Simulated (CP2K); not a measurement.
# C3H2O (2-cyclopropen-1-one): BLYP-D3(BJ)/DZVP-MOLOPT-SR-GTH (core potential)

Aim: the vertical singlet–triplet gap of C3H2O (2-cyclopropen-1-one) at BLYP-D3(BJ)/DZVP-MOLOPT-SR-GTH (core potential), from 2 runs. 

The results are computed with CP2K 2026.2.

1 further run of the same task is left out (set aside as unsound or not needed).

### 1 The molecule

The species is C3H2O (6 atoms), meant as a singlet with charge 0. SMILES: `O=c1cc1`. The shape is that of a PBE0-D4/def2-TZVP optimisation.

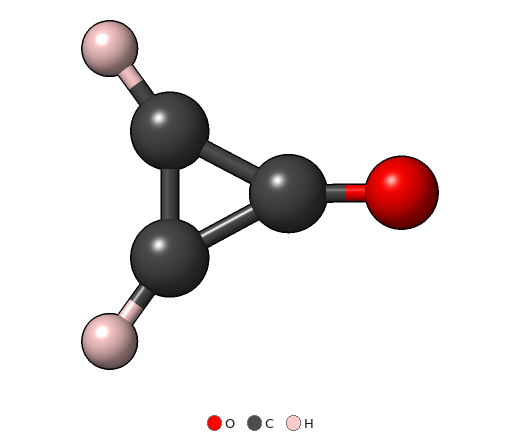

The structure, seen from a chosen angle (oxygen red, carbon dark grey, hydrogen pink).

### 2 The energy at BLYP-D3(BJ)/DZVP-MOLOPT-SR-GTH (core potential)

The input, molecule.xyz:

```xyz
6

O     -0.019410    -1.860760     0.851810
C     -0.008060    -0.772930     0.353820
C      0.589100     0.229390    -0.462270
C     -0.581400     0.509900     0.123850
H      1.361720     0.623210    -1.110520
H     -1.341940     1.271190     0.243330
```

The input, mol.inp:

```
&GLOBAL
 PROJECT mol
 RUN_TYPE ENERGY
 PRINT_LEVEL MEDIUM
&END

&FORCE_EVAL
 METHOD Quickstep
 &DFT
  BASIS_SET_FILE_NAME BASIS_MOLOPT
  POTENTIAL_FILE_NAME GTH_POTENTIALS
  # Quickstep
  &QS
   METHOD GPW
   EPS_DEFAULT 1.0E-10
  &END
  # real-space grids
  &MGRID
   CUTOFF 400
   REL_CUTOFF 50
   NGRIDS 4
  &END
  # no periodic images
  &POISSON
   PERIODIC NONE
   POISSON_SOLVER MULTIPOLE
  &END
  # self-consistent field
  &SCF
   SCF_GUESS ATOMIC
   EPS_SCF 1.0E-06
   MAX_SCF 80
   ADDED_MOS 10
   &DIAGONALIZATION
    ALGORITHM STANDARD
   &END
   &MIXING
    METHOD DIRECT_P_MIXING
    ALPHA 0.4
   &END
  &END
  &XC
   &XC_FUNCTIONAL BLYP
   &END
   &VDW_POTENTIAL
    POTENTIAL_TYPE PAIR_POTENTIAL
    &PAIR_POTENTIAL
     TYPE DFTD3(BJ)
     PARAMETER_FILE_NAME dftd3.dat
     REFERENCE_FUNCTIONAL BLYP
     R_CUTOFF 15
    &END
   &END
  &END
  # extra output
  &PRINT
   &MOMENTS
    PERIODIC F
    REFERENCE COM
    MAX_MOMENT 1
   &END
   &MO ON
    ENERGIES T
    OCCUPATION_NUMBERS T
    NDIGITS 6
    &EACH
     QS_SCF 0
    &END
    ADD_LAST NUMERIC
   &END
   &HIRSHFELD OFF
   &END
  &END
 &END
 &SUBSYS
  # box in angstrom
  &CELL
   ABC 9.7 10.1 9
   PERIODIC NONE
  &END
  &TOPOLOGY
   COORD_FILE_NAME molecule.xyz
   COORD_FILE_FORMAT XYZ
   &CENTER_COORDINATES
   &END
  &END
  &KIND O
   BASIS_SET DZVP-MOLOPT-SR-GTH-q6
   POTENTIAL GTH-BLYP-q6
  &END
  &KIND C
   BASIS_SET DZVP-MOLOPT-SR-GTH-q4
   POTENTIAL GTH-BLYP-q4
  &END
  &KIND H
   BASIS_SET DZVP-MOLOPT-SR-GTH-q1
   POTENTIAL GTH-BLYP-q1
  &END
 &END
&END
```

Started as:

```sh
$ OMP_NUM_THREADS=1 cp2k.psmp -i mol.inp -o mol.out
```

The log of the run:

```text
CP2K| version string:                                       CP2K version 2026.2
 CP2K| Input file name                                                   mol.inp

 GLOBAL| Basis set file name                                        BASIS_MOLOPT
 GLOBAL| Potential file name                                      GTH_POTENTIALS
 GLOBAL| Coordinate file name                                       molecule.xyz
 GLOBAL| Method name                                                        CP2K
 GLOBAL| Project name                                                        mol
 GLOBAL| Run type                                                         ENERGY
 GLOBAL| FFT library                                                       FFTW3
 GLOBAL| Diagonalization library                                       ScaLAPACK
 GLOBAL| Global print level                                               MEDIUM
 GLOBAL| Total number of message passing processes                             1
 GLOBAL| Number of threads for this process                                    1
 GLOBAL| CPU model name                                                  UNKNOWN

 CELL| Volume [angstrom^3]:                                           881.730000
 CELL| Vector a [angstrom]:       9.700     0.000     0.000   |a| =     9.700000
 CELL| Vector b [angstrom]:       0.000    10.100     0.000   |b| =    10.100000
 CELL| Vector c [angstrom]:       0.000     0.000     9.000   |c| =     9.000000
 CELL| Angle (b,c), alpha [degree]:                                    90.000000
 CELL| Angle (a,c), beta  [degree]:                                    90.000000
 CELL| Angle (a,b), gamma [degree]:                                    90.000000
 CELL| Numerically orthorhombic:                                             YES
 CELL| Periodicity                                                          NONE

 GENERATE|  Preliminary Number of Bonds generated:                             0
 GENERATE|  Achieved consistency in connectivity generation.

 PW_GRID| Information for grid number                                          1
 PW_GRID| Cutoff [a.u.]                                                     31.2
 PW_GRID| spherical cutoff:                                                   NO
 PW_GRID|   Bounds   1              0      49                Points:          50
 PW_GRID|   Bounds   2              0      49                Points:          50
 PW_GRID|   Bounds   3              0      49                Points:          50
 PW_GRID| Volume element (a.u.^3)  0.4760E-01     Volume (a.u.^3)      5950.2091
 PW_GRID| Grid span                                                    HALFSPACE

 DFT| Spin restricted Kohn-Sham (RKS) calculation                            RKS
 DFT| Multiplicity                                                             1
 DFT| Number of spin states                                                    1
 DFT| Charge                                                                   0
 DFT| Self-interaction correction (SIC)                                       NO
 DFT| Cutoffs: density                                              1.000000E-10
 DFT|          gradient                                             1.000000E-10
 DFT|          tau                                                  1.000000E-10
 DFT|          cutoff_smoothing_range                               0.000000E+00
 DFT| XC density smoothing                                                  NONE
 DFT| XC derivatives                                                          PW

 FUNCTIONAL| BECKE88:
 FUNCTIONAL| LYP:

 vdW POTENTIAL|                                                   Pair Potential
 vdW POTENTIAL|          DFT-D3 (Version 3.1)
 vdW POTENTIAL|          Potential Form: S. Grimme et al, JCP 132: 154104 (2010)
 vdW POTENTIAL|          BJ Damping: S. Grimme et al, JCC 32: 1456 (2011)
 vdW POTENTIAL|          Cutoff Radius [Bohr]:                             28.35
 vdW POTENTIAL|          s6 Scaling Factor:                               1.0000
 vdW POTENTIAL|          a1 Damping Factor:                               0.4298
 vdW POTENTIAL|          s8 Scaling Factor:                               2.6996
 vdW POTENTIAL|          a2 Damping Factor:                               4.2359
 vdW POTENTIAL|          Cutoff for CN calculation:                   0.1000E-05

 QS| Method:                                                                 GPW
 QS| Density plane wave grid type                        NON-SPHERICAL FULLSPACE
 QS| Number of grid levels:                                                    4
 QS| Density cutoff [a.u.]:                                                200.0
 QS| Multi grid cutoff [a.u.]: 1) grid level                               200.0
 QS|                           2) grid level                                66.7
 QS|                           3) grid level                                22.2
 QS|                           4) grid level                                 7.4
 QS| Grid level progression factor:                                          3.0
 QS| Relative density cutoff [a.u.]:                                        25.0
 QS| Interaction thresholds: eps_pgf_orb:                                1.0E-05
 QS|                         eps_filter_matrix:                          0.0E+00
 QS|                         eps_core_charge:                            1.0E-12
 QS|                         eps_rho_gspace:                             1.0E-10
 QS|                         eps_rho_rspace:                             1.0E-10
 QS|                         eps_gvg_rspace:                             1.0E-05
[... 141 lines left out ...]
  Step     Update method      Time    Convergence         Total energy    Change
[... 1 line left out ...]
  Decoupling Energy:                                               0.0000030352
[... 1 line left out ...]
  Decoupling Energy:                                               0.0004733754
[... 1 line left out ...]
  Decoupling Energy:                                               0.0003973068
[... 1 line left out ...]
  Decoupling Energy:                                               0.0006391272
[... 1 line left out ...]
  Decoupling Energy:                                               0.0005935271
[... 1 line left out ...]
  Decoupling Energy:                                               0.0006663405
[... 1 line left out ...]
  Decoupling Energy:                                               0.0006482347
[... 1 line left out ...]
  Decoupling Energy:                                               0.0006676216
[... 1 line left out ...]
  Decoupling Energy:                                               0.0006684092
[... 1 line left out ...]
  Decoupling Energy:                                               0.0006686035
[... 1 line left out ...]
  Decoupling Energy:                                               0.0006684161
[... 1 line left out ...]
  Decoupling Energy:                                               0.0006683732
[... 1 line left out ...]
  Decoupling Energy:                                               0.0006684172
[... 1 line left out ...]
  Decoupling Energy:                                               0.0006684131
[... 2 lines left out ...]
  *** SCF run converged in    14 steps ***

  Electronic density on regular grids:        -20.0000000000        0.0000000000
  Core density on regular grids:               19.9999999987       -0.0000000013
  Total charge density on r-space grids:       -0.0000000013
  Total charge density g-space grids:          -0.0000000013

  Overlap energy of the core charge distribution:               0.00000233379663
  Self energy of the core charge distribution:                -84.59358338749942
  Core Hamiltonian energy:                                     25.45872843656037
  Hartree energy:                                              34.35050140229107
  Exchange-correlation energy:                                 -9.30168518598527
  Dispersion energy:                                           -0.00728104532623

  Total energy:                                               -34.09331744616285

 MO| EIGENVALUES AND OCCUPATION NUMBERS
 MO|
 MO|  Index      Eigenvalue [a.u.]        Eigenvalue [eV]             Occupation
 MO|      1              -0.945563             -25.730090               2.000000
 MO|      2              -0.840152             -22.861711               2.000000
 MO|      3              -0.540030             -14.694965               2.000000
[... 16 lines of this table left out ...]
 MO|     20               0.369702              10.060113               0.000000
 MO| Sum:                                                              20.000000
 MO| E(Fermi):           -0.197341 a.u.         -5.369927 eV
 MO| Band gap:            0.127699 a.u.          3.474861 eV

 !-----------------------------------------------------------------------------!
                     Mulliken Population Analysis

 #  Atom  Element  Kind  Atomic population                           Net charge
       1     O        1          6.387308                             -0.387308
       2     C        2          3.761220                              0.238780
       3     C        2          3.963829                              0.036171
       4     C        2          3.964009                              0.035991
       5     H        3          0.961784                              0.038216
       6     H        3          0.961850                              0.038150
 # Total charge                             20.000000                  0.000000

 !-----------------------------------------------------------------------------!

 ELECTRIC/MAGNETIC MOMENTS
  Reference Point [Bohr]              9.13617017      9.11189290      9.20062738
  Charges
    Electronic=    -20.00000000    Core=    20.00000000    Total=     0.00000000
  Dipoles are based on the traditional operator.
  Dipole moment [Debye]
    X=  0.3705255E-01 Y=  0.3676253E+01 Z= -0.1687071E+01  Total=      4.0450483

 ENERGY| Total FORCE_EVAL ( QS ) energy [hartree]            -34.093317446162850

 MEMORY| Estimated peak process memory [MiB]                                 791

 -------------------------------------------------------------------------------
 ----                             MULTIGRID INFO                            ----
 -------------------------------------------------------------------------------
 count for grid        1:          10209          cutoff [a.u.]          200.00
 count for grid        2:           4403          cutoff [a.u.]           66.67
 count for grid        3:           2367          cutoff [a.u.]           22.22
 count for grid        4:            660          cutoff [a.u.]            7.41
 total gridlevel count  :          17639

 -------------------------------------------------------------------------------
 -                                                                             -
 -                                T I M I N G                                  -
 -                                                                             -
 -------------------------------------------------------------------------------
 SUBROUTINE                       CALLS  ASD         SELF TIME        TOTAL TIME
                                MAXIMUM       AVERAGE  MAXIMUM  AVERAGE  MAXIMUM
 CP2K                                 1  1.0    0.108    0.108   10.666   10.666
 qs_energies                          1  2.0    0.000    0.000   10.202   10.202
 scf_env_do_scf                       1  3.0    0.000    0.000    9.934    9.934
 scf_env_do_scf_inner_loop           14  4.0    0.001    0.001    9.934    9.934
 qs_ks_update_qs_env                 14  5.0    0.000    0.000    8.276    8.276
 rebuild_ks_matrix                   14  6.0    0.000    0.000    8.276    8.276
 qs_ks_build_kohn_sham_matrix        14  7.0    0.001    0.001    8.276    8.276
 fft_wrap_pw1pw2                    244 10.3    0.004    0.004    6.681    6.681
 fft_wrap_pw1pw2_200                157 11.8    0.058    0.058    6.460    6.460
 qs_vxc_create                       14  8.0    0.000    0.000    5.979    5.979
 xc_vxc_pw_create                    14  9.0    0.119    0.119    5.979    5.979
 fft3d_s                            245 12.2    3.965    3.965    3.972    3.972
 xc_pw_derive                        84 11.0    0.001    0.001    3.910    3.910
 xc_rho_set_and_dset_create          14 10.0    0.362    0.362    2.934    2.934
 xc_pw_divergence                    14 10.0    0.000    0.000    2.882    2.882
 -------------------------------------------------------------------------------

 -------------------------------------------------------------------------------
```

Wall time 11 s (1 thread of Arm Neoverse V2, shared host); peak memory 0.77 GiB.

(Part 1 of 2 ends here.)
